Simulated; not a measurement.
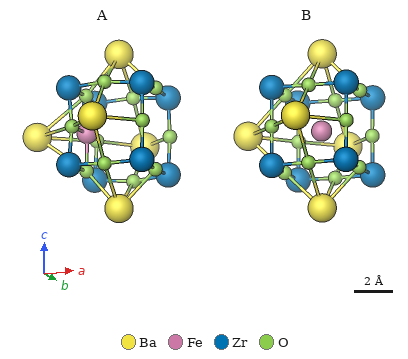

Two geometries of a defect cell of composition Ba7FeZr8O24 (cell charge −1), drawn at one scale. One is the start of a relaxation, the other its converged end. The picture is a ball-and-stick view of the atoms within 4.2 Å of the atom that moves most (axes of the cell of the calculation, reduced to other axes (origin shifted)), seen from a free direction. Lengths and directions refer to the drawn axes.

Level of theory: DFT, PBEsol, PAW, plane waves. Set-up: plane-wave cutoff 420 eV; k-point mesh 1 × 1 × 1; mesh shifted by (0.25, 0.25, 0.25); collinear spin; atoms relaxed in a fixed cell; force threshold 0.03 eV/Å; at most 80 steps.

**Which of the two is the end point?**

Structure A is the relaxed one. The atom that moves furthest is the Fe atom (1.72 Å along −a). Largest moves by element: Fe 1.72 Å, Ba 0.40 Å, O 0.33 Å, Zr 0.08 Å. The lattice vectors keep their values. Some distances before and after: Ba–Fe 4.137 → 2.815 Å, Fe–O 2.942 → 1.948 Å, Fe–O 2.905 → 1.947 Å, Fe–O 2.966 → 2.041 Å. New bonds form, among them: Fe–O (2.91 → 1.95 Å), Fe–O (2.93 → 2.05 Å), Fe–O (2.94 → 1.95 Å), Fe–O (2.97 → 2.04 Å). Over 18 geometry steps the energy falls by 3.364 eV per cell of the calculation. Largest force component: 1.5 eV/Å at the start, 0.018 eV/Å at the end. The run took 28 s on 1 × NVIDIA GB200 with 8 threads of Arm Neoverse-V2, peak memory 2 GiB.

Limits of the set-up: the periodic images lie only 8.4 Å apart, so the values are limited by the cell's size; the cell is charged, on a uniform background, and energies carry no finite-size correction.
